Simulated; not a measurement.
# Phonon sideband

A model of a colour centre with displaced harmonic modes; the modes are chosen for illustration and stand for no material. The left panel shows one vibration and how strongly an electronic transition excites it, the right one the spectrum that follows, at 77 K and 200 K. The transition without any vibration lies at 2.296 eV (dashed).

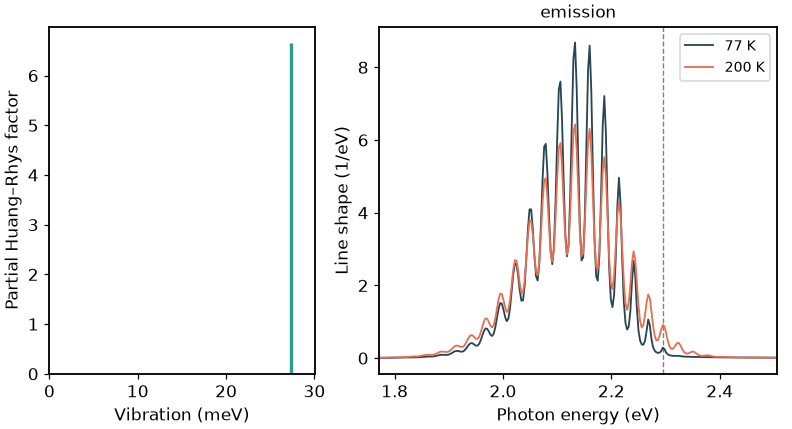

The Huang–Rhys factor is 6.65, the mean number of quanta that the transition leaves behind at low temperature, and the relaxation energy 0.18 eV. At absolute zero the zero-phonon line has a share exp(−6.65) = 0.0013 of the line shape, before the factor of the photon energy that emission and absorption add, so the spectrum is all sideband.

Unless a measurement is named, the values are calculated.

Run time: 1.3 s on 1 thread of Arm Neoverse N1, shared host (sum-sidebands (post-processing)).
